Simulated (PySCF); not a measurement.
```xyz
5
charge -3, multiplicity 1
O    -0.1766    1.3262   -0.8308
P     0.0070   -0.0068   -0.0079
O     1.1924    0.1678    1.0174
O    -1.3222   -0.3283    0.7773
O     0.3342   -1.1925   -0.9946
```

Describe the molecule in this file.

The species is PO4(3-). SMILES: `O=P([O-])([O-])[O-]`. The point group is Td. Coordination: 1 P tetrahedral.

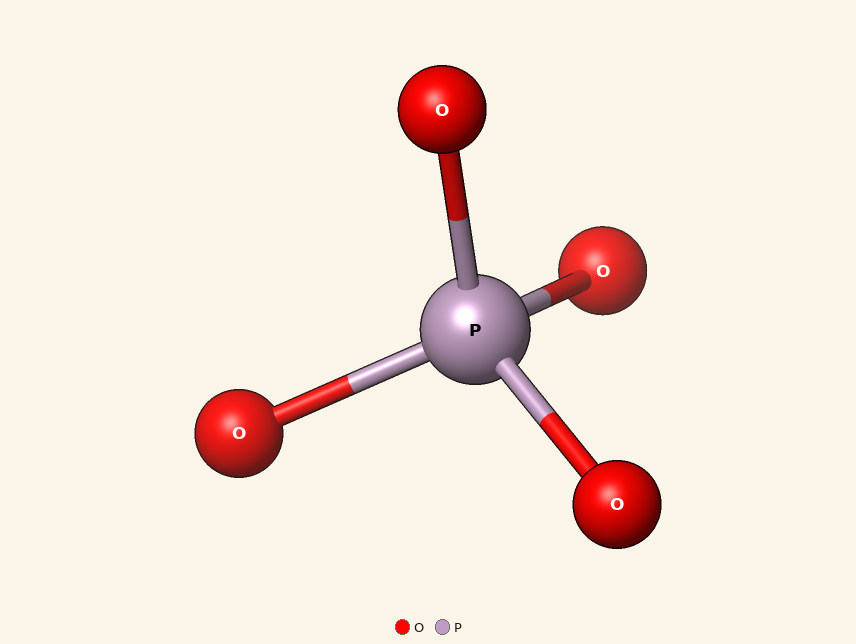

Figure drawn from computed geometries.

Cost: the WP04/pcSseg-2 NMR shielding run behind this (5 atoms in its input) took 19 s of wall time on one thread of Arm Neoverse V1, with a peak memory of 0.74 GiB. The host was shared with other jobs, which can slow a run.
